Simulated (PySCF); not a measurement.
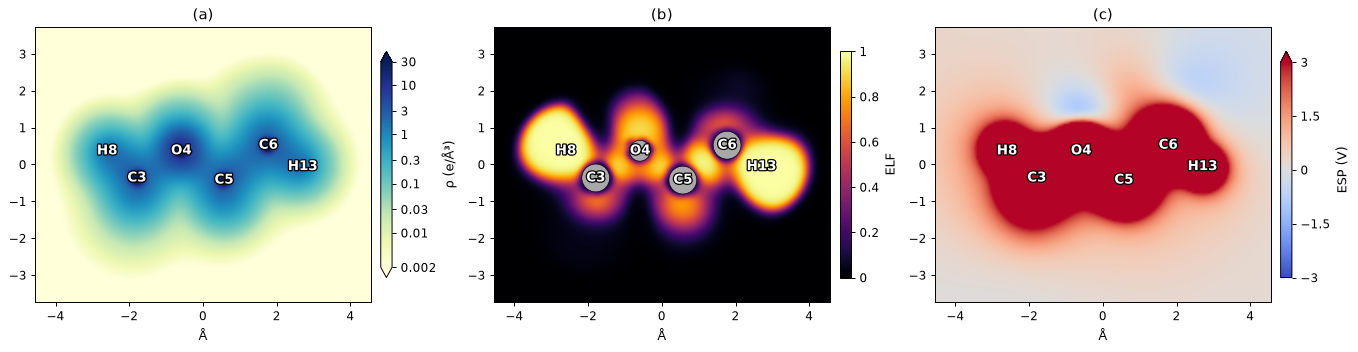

Figure. C4H7NO2 (SMILES N#CCOCCO). (a) electron density; (b) electron localisation function; (c) molecular electrostatic potential on the plane of atoms O4, C3 and H8. Grey discs cover the atomic cores in the ELF map.

Geometry: GFN2-xTB.

Method: PySCF 2.14.0, PBE0/pcSseg-1, SCF density, gas phase, non-relativistic.

The calculation's input:

```
{"job": {"kind": "nmr", "xc": "PBE0", "basis": "pcSseg-1"}, "charge": 0, "multiplicity": 1}
N      3.284575    -0.440836     0.558622
C      2.484328     0.229692     0.094818
C      1.436676     1.055706    -0.482982
O      0.153388     0.717683    -0.018221
C     -0.286783    -0.567111    -0.425844
C     -1.681583    -0.778099     0.162935
O     -2.618219     0.117432    -0.370967
H      1.605626     2.097044    -0.188290
H      1.497905     0.974805    -1.582205
H      0.396193    -1.346339    -0.062357
H     -0.331830    -0.615115    -1.524066
H     -1.620991    -0.675135     1.255089
H     -2.034738    -1.781025    -0.084129
H     -2.285226     1.010825    -0.222931
```

Command:

```sh
OMP_NUM_THREADS=1 python probes_run.py task.json out
```

What does the map show?

Answer. Atoms in the plane: C, O and H. C–O (1.41 Å): ρ is about 2.1 e/Å³ halfway, with its minimum of 1.8 e/Å³ about 0.5 Å from C; the ELF peaks at about 0.90 between the atoms, as expected for a polar covalent bond. C–C (1.53 Å): ρ is about 1.7 e/Å³ halfway; the ELF peaks at about 0.95 between the atoms; a covalent bond. C–H (1.09 Å): ρ is about 2.1 e/Å³ halfway; the ELF climbs to about 1 towards the hydrogen, as it does in any bond to H; an ordinary covalent bond to hydrogen. The ELF also peaks beside O4, away from the bonds: lone-pair regions. Outside the dense part of the molecule the potential is most negative (−0.9 V) near O4.

Timing: the PBE0/pcSseg-1 NMR shielding run behind this (14 atoms in its input) took 36 s of wall time on one thread of Arm Neoverse N1, with a peak memory of 0.72 GiB. The host was shared with other jobs.
